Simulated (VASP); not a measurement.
# A VASP study of BaY2 (PBE): structure first, properties next, part 2 of 5

What structure does BaY2 take at this level, and what are its properties? The cell is generated by rule, not measured, and may not be a known phase.

VASP 6.6.1; PBE; plane waves and PAW (Ba_sv, Y_sv); invented cell.

Still holding for the runs below: The k-mesh is coarse for a metal.

So far. Step 2 (Rough relaxation of the start cell): It ends with a largest force of 0.006 eV/Å and a pressure of -0.12 GPa.

**3. Full relaxation (PBE)**

Properties are meant for the cell that this level of theory prefers, so cell and atoms are relaxed first (ISIF = 3) until forces and stress are small; EDIFFG sets the threshold.

Input file INCAR:

```
SYSTEM = BaY2
PREC = Accurate
ENCUT = 400
EDIFF = 1E-06
NELM = 100
ISMEAR = 1
SIGMA = 0.2
LREAL = .FALSE.
ALGO = Normal
GGA = PE
NBANDS = 22
LORBIT = 11
LWAVE = .FALSE.
LCHARG = .FALSE.
IBRION = 2
NSW = 60
ISIF = 3
EDIFFG = -0.01
```

Input file POSCAR:

```
BaY2
1.0
    5.8210386900      0.0000000000      0.0000000000
    0.0000000000      5.8210386900      0.0000000000
    0.0000000000      0.0000000000      4.0036792000
Ba Y
1 2
Direct
    0.5000000000      0.5000000000      0.0000000000
    0.5000000000      0.0000000000      0.5000000000
    0.0000000000      0.5000000000      0.5000000000
```

Input file KPOINTS:

```
Automatic mesh
0
Gamma
4 4 6
0 0 0
```

PAW data sets: Ba_sv and Y_sv (PBE family, release 64).

The cell reached was symmetrised within 0.01 Å before this step, which raises the operations from 8 to 16, which the run then keeps.

Command:

```sh
$ mpirun -np 1 vasp_std
```

The log of the run:

```text
[... set-up lines as in an earlier step ...]
 entering main loop
       N       E                     dE             d eps       ncg     rms          rms(c)
DAV:   1     0.171891989511E+03    0.17189E+03   -0.13317E+04  1080   0.108E+03
DAV:   2     0.234686782778E+01   -0.16955E+03   -0.16273E+03  1294   0.267E+02
DAV:   3    -0.133938842214E+02   -0.15741E+02   -0.15032E+02  1880   0.568E+01
DAV:   4    -0.143364059529E+02   -0.94252E+00   -0.93375E+00  1554   0.125E+01
DAV:   5    -0.143624344975E+02   -0.26029E-01   -0.26009E-01  1560   0.206E+00    0.206E+01
DAV:   6    -0.121290454212E+02    0.22334E+01   -0.67183E+00  1370   0.823E+00    0.139E+01
DAV:   7    -0.120747544696E+02    0.54291E-01   -0.13789E+00  1634   0.434E+00    0.605E+00
DAV:   8    -0.120833458094E+02   -0.85913E-02   -0.24924E-01  1608   0.213E+00    0.673E-01
DAV:   9    -0.120815500333E+02    0.17958E-02   -0.23203E-02  1438   0.615E-01    0.351E-01
DAV:  10    -0.120813396637E+02    0.21037E-03   -0.33988E-03  1446   0.356E-01    0.141E-01
DAV:  11    -0.120813583891E+02   -0.18725E-04   -0.30650E-04  1664   0.970E-02    0.375E-02
DAV:  12    -0.120813494702E+02    0.89188E-05   -0.51487E-05  1468   0.375E-02    0.106E-02
DAV:  13    -0.120813520065E+02   -0.25362E-05   -0.52512E-06  1430   0.143E-02    0.523E-03
DAV:  14    -0.120813521028E+02   -0.96323E-07   -0.38338E-07   882   0.362E-03
   1 F= -.12081352E+02 E0= -.12080669E+02  d E =-.120814E+02
 curvature:   0.00 expect dE= 0.000E+00 dE for cont linesearch  0.000E+00
 trial: gam= 0.00000 g(F)=  0.000E+00 g(S)=  0.163E-02 ort = 0.000E+00 (trialstep = 0.100E+01)
 search vector abs. value=  0.163E-02
 bond charge predicted
       N       E                     dE             d eps       ncg     rms          rms(c)
DAV:   1    -0.121027571094E+02   -0.21405E-01   -0.42677E-01  1400   0.380E+00    0.903E-01
DAV:   2    -0.120855081251E+02    0.17249E-01   -0.46832E-02  1336   0.121E+00    0.416E-01
DAV:   3    -0.120812955293E+02    0.42126E-02   -0.30557E-02  1648   0.804E-01    0.231E-01
DAV:   4    -0.120817200436E+02   -0.42451E-03   -0.21110E-03  1560   0.222E-01    0.134E-01
DAV:   5    -0.120822403400E+02   -0.52030E-03   -0.50388E-04  1854   0.845E-02    0.743E-02
DAV:   6    -0.120824472013E+02   -0.20686E-03   -0.27038E-04  1668   0.791E-02    0.974E-03
DAV:   7    -0.120824497203E+02   -0.25191E-05   -0.29989E-05  1712   0.233E-02    0.896E-03
DAV:   8    -0.120824539111E+02   -0.41908E-05   -0.59240E-06  1584   0.120E-02    0.105E-03
DAV:   9    -0.120824535776E+02    0.33354E-06   -0.17556E-07   732   0.215E-03
   2 F= -.12082454E+02 E0= -.12081861E+02  d E =-.110147E-02
 trial-energy change:   -0.001101  1 .order   -0.001099   -0.001634   -0.000565
 step:   1.5283(harm=  1.5283)  dis= 0.00000  next Energy=   -12.082601 (dE=-0.125E-02)
 bond charge predicted
       N       E                     dE             d eps       ncg     rms          rms(c)
DAV:   1    -0.120882947025E+02   -0.58408E-02   -0.11948E-01  1412   0.201E+00    0.479E-01
DAV:   2    -0.120834549152E+02    0.48398E-02   -0.13270E-02  1348   0.642E-01    0.221E-01
DAV:   3    -0.120822707518E+02    0.11842E-02   -0.86072E-03  1624   0.426E-01    0.123E-01
DAV:   4    -0.120823940754E+02   -0.12332E-03   -0.58653E-04  1534   0.117E-01    0.717E-02
DAV:   5    -0.120825464094E+02   -0.15233E-03   -0.14293E-04  1848   0.454E-02    0.401E-02
DAV:   6    -0.120826103795E+02   -0.63970E-04   -0.74035E-05  1622   0.422E-02    0.509E-03
DAV:   7    -0.120826115155E+02   -0.11360E-05   -0.94818E-06  1700   0.125E-02    0.470E-03
DAV:   8    -0.120826133537E+02   -0.18383E-05   -0.16364E-06  1054   0.647E-03    0.972E-04
DAV:   9    -0.120826131126E+02    0.24112E-06   -0.17319E-07   654   0.212E-03
   3 F= -.12082613E+02 E0= -.12082071E+02  d E =-.126101E-02
 curvature:  -0.76 expect dE=-0.298E-05 dE for cont linesearch -0.146E-06
 trial: gam=-0.00841 g(F)=  0.589E-63 g(S)=  0.390E-05 ort = 0.176E-04 (trialstep = 0.111E+01)
 search vector abs. value=  0.372E-05
 reached required accuracy - stopping structural energy minimisation
```

Run time: 2.4 min. Hardware: 1 MPI rank of AMD EPYC 7R43, shared host; peak memory 0.19 GiB.

Parts of OUTCAR (step 3):

```text
  LATTYP: Found a simple tetragonal cell.
 ALAT       =     5.8210386900
 C/A-ratio  =     0.6877946382

 Subroutine GETGRP returns: Found 16 space group operations
 (whereof 16 operations were pure point group operations)

The static configuration has the point symmetry D_4h.

 Found     24 irreducible k-points:

   k-points           NKPTS =     24   k-points in BZ     NKDIM =     24   number of bands    NBANDS=     22

   dimension x,y,z NGX =    40 NGY =   40 NGZ =   28
   dimension x,y,z NGXF=    80 NGYF=   80 NGZF=   56

   ENCUT  =  400.0 eV  29.40 Ry    5.42 a.u.   9.49  9.49  6.53*2*pi/ulx,y,z

   NELECT =      32.0000    total number of electrons

 E-fermi :   1.9592

 k-point     1 :       0.0000    0.0000    0.0000
  band No.  band energies     occupation
    ...
     13      -1.5674      2.00000
     14       0.4365      2.00000
     15       0.4379      2.00000
     16       1.1032      2.00000
     17       1.9064      1.42985
     18       2.7289     -0.00000
     19       2.7289     -0.00000
     20       3.8822     -0.00000
     21       3.8822     -0.00000
     22       4.0140     -0.00000

 k-point     2 :       0.2500    0.0000    0.0000
  band No.  band energies     occupation
    ...
     13      -1.1764      2.00000
     14       0.4878      2.00000
     15       0.6459      2.00000
     16       1.2658      2.00001
     17       1.9286      1.25555
     18       2.7924     -0.00000
     19       3.1392     -0.00000
     20       3.2310     -0.00000
     21       3.3226     -0.00000
     22       3.6913     -0.00000

  Total        0.0045416      0.0045416     -0.0141821      0.0000000      0.0000000      0.0000000
  in kB        0.0543710      0.0543710     -0.1697834      0.0000000      0.0000000      0.0000000
  external PRESSURE =      -0.0203472 kB  Pullay stress =       0.0000000 kB

  energy-cutoff  :      400.00
  volume of cell :      133.83
      direct lattice vectors                 reciprocal lattice vectors
     5.795331418  0.000000000  0.000000000     0.172552686  0.000000000  0.000000000
     0.000000000  5.795331418  0.000000000     0.000000000  0.172552686  0.000000000
     0.000000000 -0.000000000  3.984744474     0.000000000  0.000000000  0.250957121

 POSITION                                       TOTAL-FORCE (eV/Angst)
 -----------------------------------------------------------------------------------
      2.89767      2.89767      0.00000         0.000000     -0.000000      0.000000
      2.89767     -0.00000      1.99237         0.000000     -0.000000      0.000000
      0.00000      2.89767      1.99237         0.000000      0.000000      0.000000
 -----------------------------------------------------------------------------------
    total drift:                                0.000000      0.000000     -0.000000

  FREE ENERGIE OF THE ION-ELECTRON SYSTEM (eV)
  ---------------------------------------------------
  free  energy   TOTEN  =       -12.0826131126 eV

  energy  without entropy=      -12.0809866161  energy(sigma->0) =      -12.08207095

 total charge
# of ion       s       p       d       f       tot
--------------------------------------------------
    1        2.085   5.464   0.638   0.000   8.187
    2        2.297   6.093   0.831   0.005   9.227
    3        2.297   6.093   0.831   0.005   9.227
--------------------------------------------------
tot          6.680  17.650   2.301   0.010  26.641

[... 1 part as in an earlier step ...]

[... 7 further parts left out ...]
```

CONTCAR:

```
BaY2
   1.00000000000000
     5.7953314175166488    0.0000000000000000    0.0000000000000000
     0.0000000000000000    5.7953314175166488    0.0000000000000000
     0.0000000000000000   -0.0000000000000000    3.9847444736338300
  Ba              Y
     1     2
Direct
     0.5000000000000000    0.5000000000000000    0.0000000000000000
     0.5000000000000000    0.0000000000000000    0.5000000000000000
     0.0000000000000000    0.5000000000000000    0.5000000000000000
```

The run keeps the 16 symmetry operations of its start, so it cannot find a distortion of lower symmetry.

The steps of the relaxation:

```
step  energy less that of the first step (eV)  largest force (eV/Å)  pressure (GPa)  volume (Å³)
   1                                   0.0000                0.0000           -0.22       135.66
   2                                  -0.0011                0.0000           -0.08       134.46
   3                                  -0.0013                0.0000            0.00       133.83
```

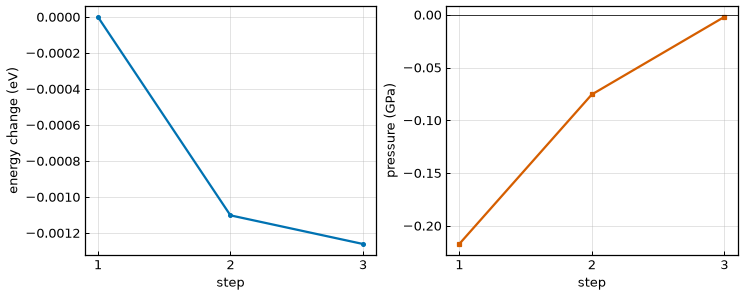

Energy and pressure along the relaxation.

```
conventional cell, symmetrised  before  after  change
                         a (Å)   5.821  5.795  -0.4 %
                         b (Å)   5.821  5.795  -0.4 %
                         c (Å)   4.004  3.985  -0.5 %
              volume (Å³/atom)   45.22  44.61  -1.4 %
```

The relaxed structure:

```
Ba Y
1.0
     5.79533    0.00000    0.00000
     0.00000    5.79533    0.00000
     0.00000    0.00000    3.98474
Ba Y
1 2
Direct
  0.50000 0.50000 0.00000
  0.50000 0.00000 0.50000
  0.00000 0.50000 0.50000
```

This step gave:

* irreducible k-points: 24
* symmetry operations: 16
* free energy (TOTEN): -12.08 eV
* energy at zero smearing: -12.08 eV
* Fermi energy: 1.959 eV
* pressure: -0.002035 GPa
* SCF cycles over all ionic steps: 32

It ends with forces that vanish by symmetry and a pressure of 0.00 GPa.

**4. Second relaxation**

The basis stayed that of the start cell while the cell moved. A rerun from the cell reached resets it; the error of the finite cutoff stays.

INCAR is that of step 3.

Input file POSCAR:

```
BaY2
1.0
    5.7953314175      0.0000000000      0.0000000000
    0.0000000000      5.7953314175      0.0000000000
    0.0000000000      0.0000000000      3.9847444736
Ba Y
1 2
Direct
    0.5000000000      0.5000000000      0.0000000000
    0.5000000000      0.0000000000      0.5000000000
    0.0000000000      0.5000000000      0.5000000000
```

KPOINTS is that of step 3.

Command:

```sh
$ mpirun -np 1 vasp_std
```

The log of the run:

```text
[... set-up lines as in an earlier step ...]
 entering main loop
       N       E                     dE             d eps       ncg     rms          rms(c)
DAV:   1     0.171932225230E+03    0.17193E+03   -0.13288E+04  1112   0.108E+03
DAV:   2     0.742715614195E+00   -0.17119E+03   -0.16507E+03  1372   0.265E+02
DAV:   3    -0.134587833276E+02   -0.14201E+02   -0.13595E+02  1864   0.558E+01
DAV:   4    -0.143354309741E+02   -0.87665E+00   -0.86284E+00  1648   0.118E+01
DAV:   5    -0.143575676114E+02   -0.22137E-01   -0.22133E-01  1550   0.178E+00    0.208E+01
DAV:   6    -0.121282935172E+02    0.22293E+01   -0.66922E+00  1362   0.828E+00    0.140E+01
DAV:   7    -0.120766184873E+02    0.51675E-01   -0.13930E+00  1646   0.437E+00    0.607E+00
DAV:   8    -0.120847604564E+02   -0.81420E-02   -0.25636E-01  1628   0.216E+00    0.670E-01
DAV:   9    -0.120826421915E+02    0.21183E-02   -0.25268E-02  1424   0.634E-01    0.348E-01
DAV:  10    -0.120824097017E+02    0.23249E-03   -0.34983E-03  1478   0.357E-01    0.142E-01
DAV:  11    -0.120824304594E+02   -0.20758E-04   -0.31558E-04  1682   0.969E-02    0.395E-02
DAV:  12    -0.120824211765E+02    0.92829E-05   -0.51295E-05  1486   0.380E-02    0.108E-02
DAV:  13    -0.120824237714E+02   -0.25949E-05   -0.53632E-06  1462   0.147E-02    0.484E-03
DAV:  14    -0.120824236905E+02    0.80857E-07   -0.38830E-07   876   0.389E-03
   1 F= -.12082424E+02 E0= -.12081881E+02  d E =-.120824E+02
 curvature:   0.00 expect dE= 0.000E+00 dE for cont linesearch  0.000E+00
 trial: gam= 0.00000 g(F)=  0.000E+00 g(S)=  0.449E-05 ort = 0.000E+00 (trialstep = 0.100E+01)
 search vector abs. value=  0.449E-05
 reached required accuracy - stopping structural energy minimisation
```

Elapsed: 60 s, on 1 MPI rank; peak memory 0.19 GiB.

Parts of OUTCAR (step 4):

```text
  LATTYP: Found a simple tetragonal cell.
 ALAT       =     5.7953314175
 C/A-ratio  =     0.6875783603

The static configuration has the point symmetry D_4h.

 Found     24 irreducible k-points:

   ENCUT  =  400.0 eV  29.40 Ry    5.42 a.u.   9.45  9.45  6.50*2*pi/ulx,y,z

   NELECT =      32.0000    total number of electrons

 E-fermi :   1.9592

 k-point     1 :       0.0000    0.0000    0.0000
  band No.  band energies     occupation
    ...
     13      -1.5674      2.00000
     14       0.4365      2.00000
     15       0.4378      2.00000
     16       1.1032      2.00000
     17       1.9064      1.42985
     18       2.7289     -0.00000
     19       2.7289     -0.00000
     20       3.8822     -0.00000
     21       3.8822     -0.00000
     22       4.0140     -0.00000

 k-point     2 :       0.2500    0.0000    0.0000
  band No.  band energies     occupation
    ...
     13      -1.1765      2.00000
     14       0.4878      2.00000
     15       0.6459      2.00000
     16       1.2658      2.00001
     17       1.9286      1.25559
     18       2.7924     -0.00000
     19       3.1392     -0.00000
     20       3.2310     -0.00000
     21       3.3226     -0.00000
     22       3.6913     -0.00000

  Total        0.0032185      0.0032185     -0.0160805      0.0000000      0.0000000      0.0000000
  in kB        0.0385303      0.0385303     -0.1925100      0.0000000      0.0000000      0.0000000
  external PRESSURE =      -0.0384832 kB  Pullay stress =       0.0000000 kB

  energy-cutoff  :      400.00
  volume of cell :      133.83
      direct lattice vectors                 reciprocal lattice vectors
     5.795331417  0.000000000  0.000000000     0.172552686  0.000000000  0.000000000
     0.000000000  5.795331417  0.000000000     0.000000000  0.172552686  0.000000000
     0.000000000  0.000000000  3.984744474     0.000000000  0.000000000  0.250957121

 POSITION                                       TOTAL-FORCE (eV/Angst)
 -----------------------------------------------------------------------------------
      2.89767      2.89767      0.00000         0.000000      0.000000      0.000000
      2.89767      0.00000      1.99237         0.000000      0.000000      0.000000
      0.00000      2.89767      1.99237         0.000000      0.000000      0.000000
 -----------------------------------------------------------------------------------
    total drift:                                0.000000      0.000000     -0.000000

  FREE ENERGIE OF THE ION-ELECTRON SYSTEM (eV)
  ---------------------------------------------------
  free  energy   TOTEN  =       -12.0824236905 eV

  energy  without entropy=      -12.0807964989  energy(sigma->0) =      -12.08188129

[... 6 parts as in an earlier step ...]

[... 6 further parts left out ...]
```

Little changed from the start: no atom moved by 0.005 Å and no cell edge by 0.1 %.

This step gave:

```yaml
pressure: -0.003848 GPa
scf_cycles_over_all_ionic_steps: 14
```

It ends with forces that vanish by symmetry and a pressure of 0.00 GPa. The volume moved by under 0.01 %: the run met its threshold at the first step.

**5. Single point with fields (PBE)**

A single point on the relaxed cell gives a clean self-consistent state, with density, ELF and potential written out.

INCAR: that of step 4 with these lines changed.

```diff
@@ -13,6 +13,5 @@
 LWAVE = .FALSE.
-LCHARG = .FALSE.
-IBRION = 2
-NSW = 60
-ISIF = 3
-EDIFFG = -0.01
+LCHARG = .TRUE.
+ISIF = 2
+LELF = .TRUE.
+LVHAR = .TRUE.
```

POSCAR is that of step 4.

KPOINTS is that of step 4.

Command:

```sh
$ mpirun -np 1 vasp_std
```

The log of the run:

```text
[... set-up lines as in an earlier step ...]
 entering main loop
       N       E                     dE             d eps       ncg     rms          rms(c)
[... 14 cycles as in an earlier step ...]
   1 F= -.12082424E+02 E0= -.12081881E+02  d E =-.162719E-02
```

Run time: 65 s. Hardware: 1 MPI rank; peak memory 0.19 GiB.

From OUTCAR (step 5):

```text
   NELECT =      32.0000    total number of electrons

 E-fermi :   1.9592

[... 20 parts as in an earlier step ...]

[... 2 further parts left out ...]
```

This step gave:

```yaml
scf_cycles: 14
```

Valence electrons inside each PAW sphere by angular momentum. Sphere charges, by row:

```
atom  s (e)  p (e)  d (e)  f (e)  tot (e)
 Ba1  2.085  5.464  0.638      0    8.187
  Y2  2.297  6.093  0.831  0.005    9.227
  Y3  2.297  6.093  0.831  0.005    9.227
```

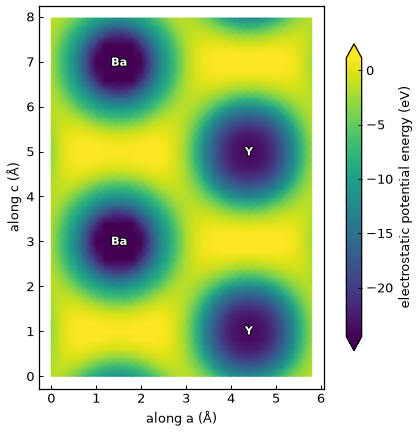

Electrostatic potential energy in the ac plane at fractional y = 0.500, with atoms of Ba and Y within 0.2 Å of it. With pseudopotentials it is smooth inside the atoms' cores, unlike the true potential. The map starts off the cell's origin, so that atoms lie inside it.

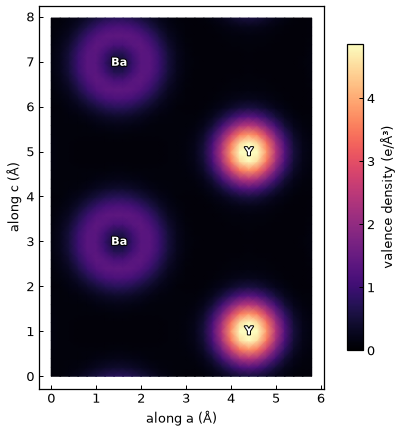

Valence density in the ac plane at fractional y = 0.500, with atoms of Ba and Y within 0.2 Å of it. It is the smooth field of the valence electrons, not physical close to the nuclei. The map starts off the cell's origin, so that atoms lie inside it.

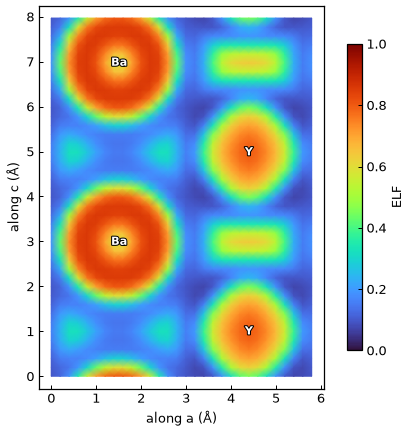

ELF in the ac plane at fractional y = 0.500, with atoms of Ba and Y within 0.2 Å of it. It is the smooth field of the valence electrons, not physical close to the nuclei. The map starts off the cell's origin, so that atoms lie inside it.

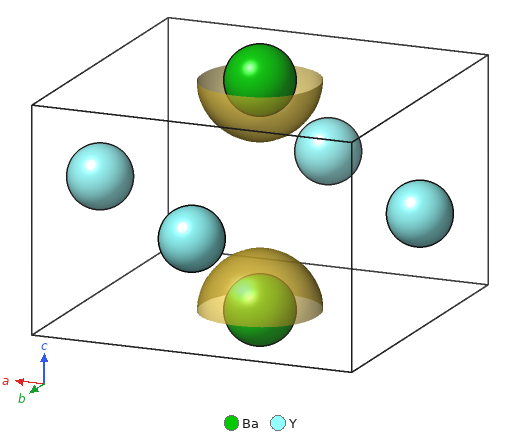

Surface of ELF = 0.78.

In this run the pressure is 0.00 GPa, small enough to go on.

(Continued in part 3 of 5.)

[Lines on the potential files, build, host, timing and source positions are cut from VASP's logs without a mark.]

[Logs are printed without paths, hosts, clocks, repeated set-up lines and the standing remarks that a program may print on its own settings, such as how far it seeks lower states.]

[Hosts, paths, dates, database ids (printed as entryN), source tags and the programs' standing remarks are cut or masked in the printed files.]

[A measured line is paired with the nearest computed mode of its activity, which favours agreement.]

[In band tables of VASP the shares of atoms and orbitals are scaled to a sum of 1 inside the atoms' spheres.]
